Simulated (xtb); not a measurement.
Frequency calculation of C$_{3}$H$_{6}$B

C$_{3}$H$_{6}$B, multiplicity 2, SMILES C=C[B]C, computed with GFN2-xTB (xtb 6.7.1).

The geometry was optimised with GFN2-xTB.

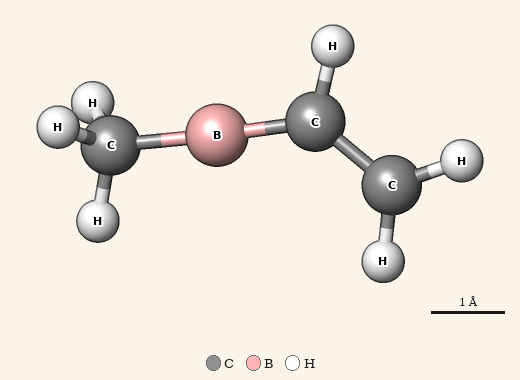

Figure 1. The input geometry (ball-and-stick view, seen at a tilt). Bond lengths as drawn: B–C 1.43 to 1.54 Å, C–C 1.38 Å and C–H 1.07 to 1.09 Å.

Results in brief

- outcome: converged
- electrons treated: 21
- total energy: −10.581141 hartree
- dispersion energy: −0.003991 hartree
- basis functions: 22
- zero-point energy: 0.077158 hartree
- dipole moment: 2.17 D
- wavenumbers, lowest and highest: 68 and 3140 cm⁻¹
- hardware: 1 thread of Intel Xeon @ 2.50GHz (Skylake/Cascade Lake), 189 GiB of memory available, shared host
- peak memory: 0.071 GiB

Remarks

Settings chosen away from the usual ones: method = gfn2-xtb; task = frequencies; x = {"hess_scc_accuracy": 100}; geo = {"prev": "A"}. These settings are looser than, or depart from, a standard set-up, so the numbers are not reference values for this system. The record of the run, not the program, notes: no spin polarisation: high-spin states lie too high.

The input (mol.xyz)
```
10
start
C     -0.850766     1.558850    -1.168261
C     -0.098471     1.077938    -0.113725
B      0.232322    -0.247158     0.314415
C      0.612681    -1.648344     0.824150
H     -1.324498     0.888430    -1.862387
H     -0.987022     2.611925    -1.329544
H      0.333027     1.852906     0.522565
H      0.114368    -2.385479     0.192405
H      1.681391    -1.864247     0.773320
H      0.286978    -1.844820     1.847062
```

File xtb.inp
```
$hess
   sccacc=100
$end
```

Command:
```bash
xtb mol.xyz --chrg 0 -u 1 --input xtb.inp --hess > run.log 2> xtb.err
```

Output
```
* xtb version 6.7.1
   ID    Z sym.   atoms
    1    6 C      1, 2, 4
    2    5 B      3
    3    1 H      5-10

           -------------------------------------------------
          |                Calculation Setup                |
           -------------------------------------------------

          program call               : xtb mol.xyz --chrg 0 -u 1 --input xtb.inp --hess
          coordinate file            : mol.xyz
          omp threads                :                     1

           -------------------------------------------------
          |                 G F N 2 - x T B                 |
           -------------------------------------------------

      * Hamiltonian:
        H0-scaling (s, p, d)           1.850000    2.230000    2.230000
        zeta-weighting                 0.500000
      * Dispersion:
        s8                             2.700000
        a1                             0.520000
        a2                             5.000000
        s9                             5.000000
      * Repulsion:
        kExp                           1.500000    1.000000
        rExp                           1.000000
      * Coulomb:
        alpha                          2.000000
        third order                    shell-resolved
        anisotropic                    true
        a3                             3.000000
        a5                             4.000000
        cn-shift                       1.200000
        cn-exp                         4.000000
        max-rad                        5.000000

          ...................................................
          :                      SETUP                      :
          :.................................................:
          :  # basis functions                  22          :
          :  # atomic orbitals                  22          :
          :  # shells                           14          :
          :  # electrons                        21          :
          :  max. iterations                   250          :
          :  Hamiltonian                  GFN2-xTB          :
          :  restarted?                      false          :
          :  GBSA solvation                  false          :
          :  PC potential                    false          :
          :  electronic temp.          300.0000000     K    :
          :  accuracy                    1.0000000          :
          :  -> integral cutoff          0.2500000E+02      :
          :  -> integral neglect         0.1000000E-07      :
          :  -> SCF convergence          0.1000000E-05 Eh   :
          :  -> wf. convergence          0.1000000E-03 e    :
          :  Broyden damping             0.4000000          :
          :  net charge                          0          :
          :  unpaired electrons                  1          :
          ...................................................

 iter      E             dE          RMSdq      gap      omega  full diag
   1    -10.5461063 -0.105461E+02  0.680E+00    2.22       0.0  T
   2    -10.0179637  0.528143E+00  0.906E+00    0.49       1.0  T
   3    -10.7482684 -0.730305E+00  0.412E+00    1.29       1.0  T
   4    -10.7627472 -0.144788E-01  0.131E+00    1.09       1.0  T
   5    -10.7658479 -0.310063E-02  0.841E-01    1.18       1.0  T
   6    -10.7679469 -0.209905E-02  0.552E-01    1.12       1.0  T
   7    -10.7697524 -0.180550E-02  0.315E-01    1.06       1.0  T
   8    -10.7698015 -0.491261E-04  0.170E-01    1.03       1.0  T
   9    -10.7701518 -0.350307E-03  0.907E-02    1.02       1.0  T
  10    -10.7702540 -0.102125E-03  0.195E-02    1.00       1.6  T
  11    -10.7702547 -0.701539E-06  0.655E-03    0.99       4.8  T
  12    -10.7702552 -0.507517E-06  0.122E-03    1.00      25.8  T
  13    -10.7702552 -0.225648E-07  0.401E-04    1.00      78.9  T
  14    -10.7702552 -0.947519E-09  0.593E-05    1.00     533.5  T

   *** convergence criteria satisfied after 14 iterations ***

         #    Occupation            Energy/Eh            Energy/eV
      -------------------------------------------------------------
         1        2.0000           -0.5843522             -15.9010
       ...           ...                  ...                  ...
         5        2.0000           -0.4748979             -12.9226
         6        2.0000           -0.4720057             -12.8439
         7        2.0000           -0.4588195             -12.4851
         8        2.0000           -0.4359651             -11.8632
         9        2.0000           -0.4042586             -11.0004
        10        2.0000           -0.3893071             -10.5936
        11        1.0000           -0.2646533              -7.2016 (HOMO)
        12                         -0.2280742              -6.2062 (LUMO)
        13                         -0.1218019              -3.3144
        14                          0.0906379               2.4664
        15                          0.1806492               4.9157
        16                          0.1945522               5.2940
       ...                                ...                  ...
        22                          0.8033513              21.8603
      -------------------------------------------------------------
                  HL-Gap            0.0365790 Eh            0.9954 eV
             Fermi-level           -0.2866720 Eh           -7.8007 eV

 SCC (total)                   0 d,  0 h,  0 min,  0.011 sec
 SCC setup                      ...        0 min,  0.000 sec (  1.932%)
 Dispersion                     ...        0 min,  0.000 sec (  1.014%)
 classical contributions        ...        0 min,  0.000 sec (  0.317%)
 integral evaluation            ...        0 min,  0.001 sec ( 11.912%)
 iterations                     ...        0 min,  0.006 sec ( 54.403%)
 molecular gradient             ...        0 min,  0.003 sec ( 27.695%)
 printout                       ...        0 min,  0.000 sec (  2.445%)

         :::::::::::::::::::::::::::::::::::::::::::::::::::::
         ::                     SUMMARY                     ::
         :::::::::::::::::::::::::::::::::::::::::::::::::::::
         :: total energy             -10.581141132972 Eh    ::
         :: gradient norm              0.000028752402 Eh/a0 ::
         :: HOMO-LUMO gap              0.995365559495 eV    ::
         ::.................................................::
         :: SCC energy               -10.770254891508 Eh    ::
         :: -> isotropic ES            0.021094472741 Eh    ::
         :: -> anisotropic ES          0.003748973082 Eh    ::
         :: -> anisotropic XC          0.005817815187 Eh    ::
         :: -> dispersion             -0.003990680600 Eh    ::
         :: repulsion energy           0.189113758537 Eh    ::
         :: add. restraining           0.000000000000 Eh    ::
         :: total charge               0.000000000000 e     ::
         :::::::::::::::::::::::::::::::::::::::::::::::::::::

           -------------------------------------------------
          |                Numerical Hessian                |
           -------------------------------------------------
step length          :   0.00500
SCC accuracy         : 100.00000
Hessian scale factor :   1.00000
frozen atoms in %    :   0.00000    0
RMS gradient         :   0.00003
estimated CPU  time      0.01 min

writing file <hessian>.

 projected vibrational frequencies (cm⁻¹)
eigval :       -0.00    -0.00     0.00     0.00     0.00     0.00
eigval :       68.10    90.84   128.70   397.40   466.69   651.68
eigval :      701.20   791.62   830.61   892.04   969.47  1209.13
eigval :     1257.08  1372.40  1449.97  1452.92  1471.02  1549.99
eigval :     2939.98  2959.06  2974.74  2992.78  3111.39  3139.83
           -------------------------------------------------
          |                Property Printout                |
           -------------------------------------------------

    * Orbital Energies and Occupations

         #    Occupation            Energy/Eh            Energy/eV
      -------------------------------------------------------------
         1        2.0000           -0.5843524             -15.9010
         2        2.0000           -0.5755840             -15.6624
         3        2.0000           -0.5242856             -14.2665
         4        2.0000           -0.4802502             -13.0683
         5        2.0000           -0.4748981             -12.9226
         6        2.0000           -0.4720059             -12.8439
         7        2.0000           -0.4588197             -12.4851
         8        2.0000           -0.4359651             -11.8632
         9        2.0000           -0.4042586             -11.0004
        10        2.0000           -0.3893070             -10.5936
        11        1.0000           -0.2646536              -7.2016 (HOMO)
        12                         -0.2280753              -6.2062 (LUMO)
        13                         -0.1218022              -3.3144
        14                          0.0906374               2.4664
        15                          0.1806493               4.9157
        16                          0.1945523               5.2940
        17                          0.2151883               5.8556
        18                          0.2206746               6.0049
        19                          0.2249719               6.1218
        20                          0.3876529              10.5486
        21                          0.4823667              13.1259
        22                          0.8033507              21.8603
      -------------------------------------------------------------
                  HL-Gap            0.0365782 Eh            0.9953 eV
             Fermi-level           -0.2866724 Eh           -7.8008 eV

     #   Z          covCN         q      C6AA      α(0)
     1   6 C        2.834    -0.119    31.017     9.127
     2   6 C        2.812    -0.135    31.426     9.185
     3   5 B        1.812     0.215    37.549    12.909
     4   6 C        3.676    -0.180    24.275     7.059
     5   1 H        0.926     0.004     2.981     2.700
     6   1 H        0.926     0.014     2.827     2.629
     7   1 H        0.924     0.046     2.372     2.409
     8   1 H        0.924     0.062     2.181     2.310
     9   1 H        0.924     0.046     2.377     2.411
    10   1 H        0.924     0.047     2.361     2.403

 Mol. C6AA /au·bohr⁶  :        997.783161
 Mol. C8AA /au·bohr⁸  :      24796.798799
 Mol. α(0) /au        :         53.140601

Wiberg/Mayer (AO) data.
largest (>0.10) Wiberg bond orders for each atom

 ---------------------------------------------------------------------------
     #   Z sym  total        # sym  WBO       # sym  WBO       # sym  WBO
 ---------------------------------------------------------------------------
     1   6 C    3.738 --     2 C    1.500     5 H    0.984     6 H    0.983
                             3 B    0.249
     2   6 C    3.981 --     3 B    1.539     1 C    1.500     7 H    0.910
     3   5 B    3.053 --     2 C    1.539     4 C    1.097     1 C    0.249
     4   6 C    3.979 --     3 B    1.097     9 H    0.960    10 H    0.959
                             8 H    0.943
     5   1 H    1.000 --     1 C    0.984
     6   1 H    1.000 --     1 C    0.983
     7   1 H    0.998 --     2 C    0.910
     8   1 H    0.996 --     4 C    0.943
     9   1 H    0.998 --     4 C    0.960
    10   1 H    0.998 --     4 C    0.959
 ---------------------------------------------------------------------------

Topologies differ in total number of bonds
Writing topology from bond orders to xtbtopo.mol

molecular dipole:
                 x           y           z       tot (Debye)
 q only:        0.278      -0.530       0.387
   full:        0.321      -0.648       0.451       2.166
molecular quadrupole (traceless):
                xx          xy          yy          xz          yz          zz
 q only:        0.097       0.774       0.020      -0.388       1.053      -0.117
  q+dip:       -1.677       0.085       2.694       0.859       0.210      -1.017
Molecule has no symmetry elements
It seems to be the C1 point group
   full:       -0.904       0.828       1.187       0.747       1.197      -0.283

           -------------------------------------------------
          |               Frequency Printout                |
           -------------------------------------------------
 projected vibrational frequencies (cm⁻¹)
eigval :       -0.00    -0.00     0.00     0.00     0.00     0.00
eigval :       68.10    90.84   128.70   397.40   466.69   651.68
eigval :      701.20   791.62   830.61   892.04   969.47  1209.13
eigval :     1257.08  1372.40  1449.97  1452.92  1471.02  1549.99
eigval :     2939.98  2959.06  2974.74  2992.78  3111.39  3139.83
 reduced masses (amu)
   1:  9.96   2:  7.66   3:  9.64   4:  9.50   5:  9.11   6:  9.23   7:  2.69   8:  7.90
   9:  8.17  10:  8.66  11:  4.63  12:  4.23  13:  8.27  14:  5.63  15:  2.67  16:  3.45
  17:  2.79  18:  3.80  19:  9.06  20:  3.13  21:  1.56  22:  3.63  23:  1.75  24: 11.09
  25:  1.78  26:  1.95  27:  1.65  28:  1.54  29:  1.44  30:  2.12
 IR intensities (km·mol⁻¹)
   1:  0.69   2:  0.11   3:  6.95   4:  3.83   5:  2.71   6:  7.16   7:  2.99   8:  0.17
   9:  5.32  10: 58.40  11:  5.50  12: 25.63  13: 16.53  14:296.44  15: 37.00  16: 16.56
  17: 26.65  18:144.09  19:331.42  20: 23.67  21:  5.16  22: 10.98  23:  9.26  24: 26.05
  25: 16.83  26: 32.85  27: 54.48  28: 19.91  29: 61.79  30: 45.78
 Raman intensities (Ä⁴*amu⁻¹)
   1:  0.00   2:  0.00   3:  0.00   4:  0.00   5:  0.00   6:  0.00   7:  0.00   8:  0.00
   9:  0.00  10:  0.00  11:  0.00  12:  0.00  13:  0.00  14:  0.00  15:  0.00  16:  0.00
  17:  0.00  18:  0.00  19:  0.00  20:  0.00  21:  0.00  22:  0.00  23:  0.00  24:  0.00
  25:  0.00  26:  0.00  27:  0.00  28:  0.00  29:  0.00  30:  0.00
 output can be read by thermo (or use thermo option).
 writing <g98.out> molden fake output.
 recommended (thermochemical) frequency scaling factor: 1.0
           -------------------------------------------------
          |             Thermodynamic Functions             |
           -------------------------------------------------

c1  symmetry found (for desy threshold:  0.10E+00) used in thermo

          ...................................................
          :                      SETUP                      :
          :.................................................:
          :  # frequencies                          24      :
          :  # imaginary freq.                       0      :
          :  linear?                             false      :
          :  only rotor calc.                    false      :
          :  symmetry                               c1      :
          :  rotational number                       1      :
          :  scaling factor                  1.0000000      :
          :  rotor cutoff                   50.0000000 cm⁻¹ :
          :  imag. cutoff                  -20.0000000 cm⁻¹ :
          :.................................................:

    mode    ω/cm⁻¹     T·S(HO)/kcal·mol⁻¹    T·S(FR)/kcal·mol⁻¹   T·S(vib)
   ------------------------------------------------------------------------
       1     68.10    -1.25448 ( 77.48%)    -0.96431 ( 22.52%)    -1.18914
       2     90.84    -1.08584 ( 91.59%)    -0.87914 (  8.41%)    -1.06846
       3    128.70    -0.88414 ( 97.77%)    -0.77610 (  2.23%)    -0.88174
   ------------------------------------------------------------------------

   temp. (K)  partition function   enthalpy   heat capacity  entropy
                                   cal/mol     cal/K/mol   cal/K/mol   J/K/mol
 298.15  VIB   33.2                 2099.700     13.079     13.715
         ROT  0.388E+05              888.752      2.981     23.979
         INT  0.129E+07             2988.453     16.060     37.694
         TR   0.372E+27             1481.254      4.968     37.802
         TOT                        4469.7065    21.0277    75.4961   315.8756

       T/K    H(0)-H(T)+PV         H(T)/Eh          T*S/Eh         G(T)/Eh
   ------------------------------------------------------------------------
    298.15    0.712293E-02    0.842814E-01    0.358706E-01    0.484108E-01
   ------------------------------------------------------------------------

         :::::::::::::::::::::::::::::::::::::::::::::::::::::
         ::                  THERMODYNAMIC                  ::
         :::::::::::::::::::::::::::::::::::::::::::::::::::::
         :: total free energy         -10.532730377252 Eh   ::
         ::.................................................::
         :: total energy              -10.581141133001 Eh   ::
         :: zero point energy           0.077158445637 Eh   ::
         :: G(RRHO) w/o ZPVE           -0.028747689887 Eh   ::
         :: G(RRHO) contrib.            0.048410755749 Eh   ::
         :::::::::::::::::::::::::::::::::::::::::::::::::::::

           -------------------------------------------------
          | TOTAL ENERGY              -10.581141133001 Eh   |
          | TOTAL ENTHALPY            -10.496859756615 Eh   |
          | TOTAL FREE ENERGY         -10.532730377252 Eh   |
          | GRADIENT NORM               0.000028743480 Eh/α |
          | HOMO-LUMO GAP               0.995344112239 eV   |
           -------------------------------------------------

------------------------------------------------------------------------
------------------------------------------------------------------------
 total:
 *  cpu-time:     0 d,  0 h,  0 min,  0.415 sec
 * ratio c/w:     0.991 speedup
 SCF:
 *  cpu-time:     0 d,  0 h,  0 min,  0.011 sec
 * ratio c/w:     0.998 speedup
 analytical hessian:
 *  cpu-time:     0 d,  0 h,  0 min,  0.377 sec
 * ratio c/w:     0.998 speedup
```

File vibspectrum
```
$vibrational spectrum
#  mode     symmetry     wave number   IR intensity    selection rules
#                         cm**(-1)      (km*mol⁻¹)        IR
     1                      -0.00         0.00000          -
     2                      -0.00         0.00000          -
     3                       0.00         0.00000          -
     4                       0.00         0.00000          -
     5                       0.00         0.00000          -
     6                       0.00         0.00000          -
     7        a             68.10         2.98570         YES
     8        a             90.84         0.16570         YES
     9        a            128.70         5.31809         YES
    10        a            397.40        58.39923         YES
    11        a            466.69         5.49605         YES
    12        a            651.68        25.62769         YES
    13        a            701.20        16.53007         YES
    14        a            791.62       296.44242         YES
    15        a            830.61        36.99534         YES
    16        a            892.04        16.56425         YES
    17        a            969.47        26.64624         YES
    18        a           1209.13       144.09094         YES
    19        a           1257.08       331.42043         YES
    20        a           1372.40        23.67005         YES
    21        a           1449.97         5.16282         YES
    22        a           1452.92        10.97738         YES
    23        a           1471.02         9.25820         YES
    24        a           1549.99        26.05207         YES
    25        a           2939.98        16.82768         YES
    26        a           2959.06        32.85315         YES
    27        a           2974.74        54.47517         YES
    28        a           2992.78        19.90506         YES
    29        a           3111.39        61.79428         YES
    30        a           3139.83        45.78386         YES
$end
```

Standard error
```
normal termination of xtb
```

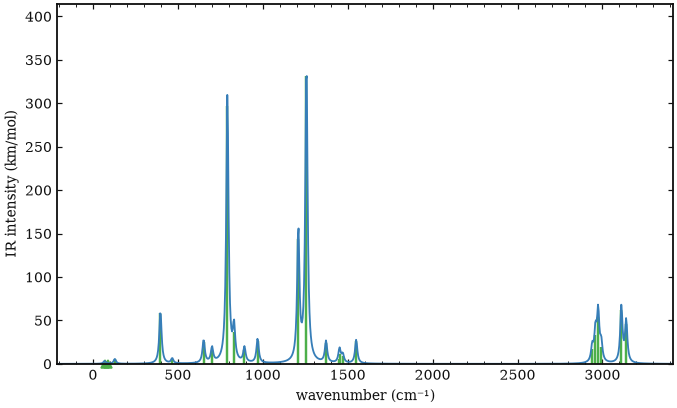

Figure 2. Harmonic infrared spectrum, unscaled: sticks (degenerate modes added up, dark ones marked on the axis) with a Lorentzian envelope of 16 cm⁻¹ full width, scaled to the tallest stick. 24 modes from 68 to 3140 cm⁻¹, none imaginary. The strongest line is at 1257 cm⁻¹ (331 km/mol).
